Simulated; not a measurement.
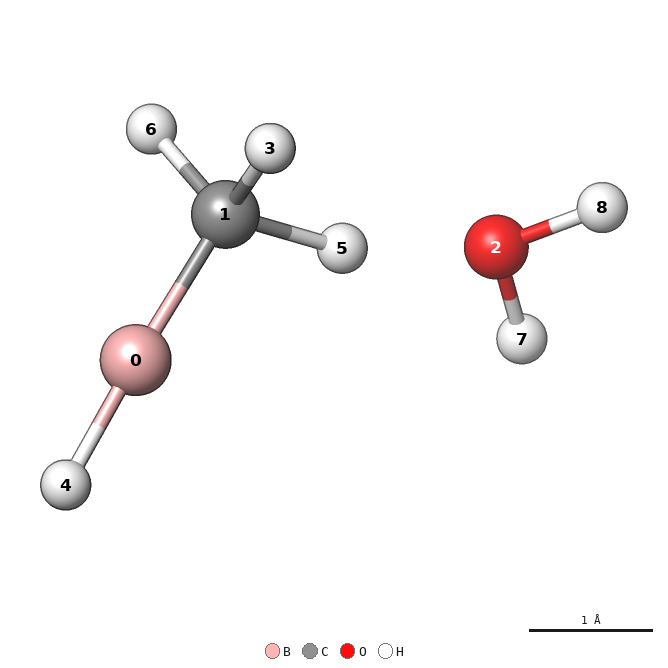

The picture shows the input geometry. Atoms are numbered from 0, in the order of the input.

Input file:

```yaml
crystal:
  periodic: [false, false, false]
  atoms:
    - {symbol: B, position_ang: [-1.449862, -0.069807, -0.975172]}
    - {symbol: C, position_ang: [-0.197975, 0.468745, -0.510959]}
    - {symbol: O, position_ang: [1.160917, -0.920027, 1.478674]}
    - {symbol: H, position_ang: [-0.311357, 1.512583, -0.128740]}
    - {symbol: H, position_ang: [-2.487515, -0.557220, -1.322423]}
    - {symbol: H, position_ang: [0.227542, -0.187241, 0.383608]}
    - {symbol: H, position_ang: [0.588958, 0.444026, -1.304386]}
    - {symbol: H, position_ang: [1.040676, -1.855382, 1.735352]}
    - {symbol: H, position_ang: [1.378854, -0.453121, 2.309285]}
basis:
  gaussian: {orbitals: def2-TZVP}
total_charge: 1
hamiltonian: {xc: pbe0, dispersion: d4}
relax: {f_tol: 0.005, max_steps: 200}
```

It was started with:

```sh
dft run in.yaml --threads 2 --pin off --events-out ev --progress --plain --max-ram 4352MiB
```

Result (its end):

```
764 factors; their error is unknown
mean field -3848.08452691 eV, -141.4144980385 hartree, gradient 1.8e-5 eV, S^2 0.000000; 1 other end points of the search recorded, 0 dependent functions left out
the calculation of the forces begins
reference -3848.08455274 eV, -141.4144989878 hartree; 12, 12 occupied and 117, 117 virtual orbitals, 764 factors
Total energy: -3848.14919428 eV, -141.4168745208 hartree
Atom 0 at    -0.577601    -0.370931     0.229198 Å, force     0.003928     0.001042     0.001247 eV/Å
Atom 1 at     0.189572     0.604696    -0.642548 Å, force    -0.001985     0.002436    -0.000932 eV/Å
Atom 2 at     0.166466    -1.090466     1.264055 Å, force    -0.003970    -0.000874    -0.000165 eV/Å
Atom 3 at    -0.286659     1.591324    -0.563277 Å, force     0.000738    -0.001161    -0.000385 eV/Å
Atom 4 at    -1.717965    -0.686478     0.245410 Å, force    -0.003139    -0.001703    -0.001223 eV/Å
Atom 5 at     1.258459     0.713844    -0.449186 Å, force     0.000821    -0.000292    -0.000122 eV/Å
Atom 6 at     0.047243     0.320345    -1.693840 Å, force     0.000259    -0.000208     0.001917 eV/Å
Atom 7 at     1.120057    -0.967047     1.411562 Å, force     0.003144    -0.000096    -0.000968 eV/Å
Atom 8 at    -0.249332    -1.732731     1.863864 Å, force     0.000205     0.000857     0.000631 eV/Å
Dipole moment:     0.188665    -0.479255     0.597869 e Å
```

Time and hardware: the PBE0-D4/def2-TZVP run behind this (9 atoms in its input) took 78 s of wall time on 2 threads of Arm Neoverse V2. The host was shared with other jobs. The program was a development build.
